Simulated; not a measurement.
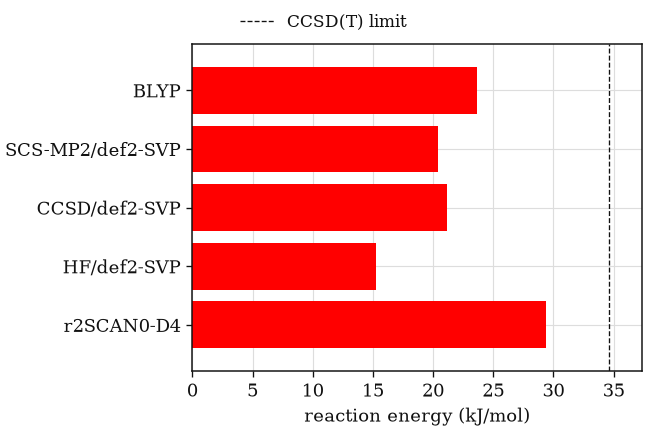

Electronic reaction energy of C₄H₉FO (CCOCCF) + SiH₃OF (O[SiH2]F) → CH₄F₂OSi (FCO[SiH2]F) + C₃H₈O (CCOC) (SMILES in brackets) at several levels (functionals in def2-TZVPP unless a basis is named), isolated molecules at PBE0-D4 triple-zeta geometries, minima by their frequencies, no zero-point or thermal terms. The line is frozen-core CCSD(T) at the basis limit (MP2 extrapolated from triple and quadruple zeta, plus CCSD(T) less MP2 in a smaller set). No dispersion term is added to BLYP. The distance of SCS-MP2/def2-SVP, CCSD/def2-SVP and HF/def2-SVP to the limit includes basis error.

Q: What do zero-point energy and temperature add?

A: Zero-point change 1.2 kJ/mol; at 298.15 K and 1 bar the CCSD(T) limit plus thermal terms gives an enthalpy of reaction of 35.7 and a free energy of 33.8 kJ/mol (harmonic PBE0-D4 modes, ideal gas).

Q: What range do the values span, the line included?

A: From 15.3 kJ/mol (HF/def2-SVP) to 34.6 kJ/mol (CCSD(T) limit).

Caveats: one conformer of each flexible molecule.
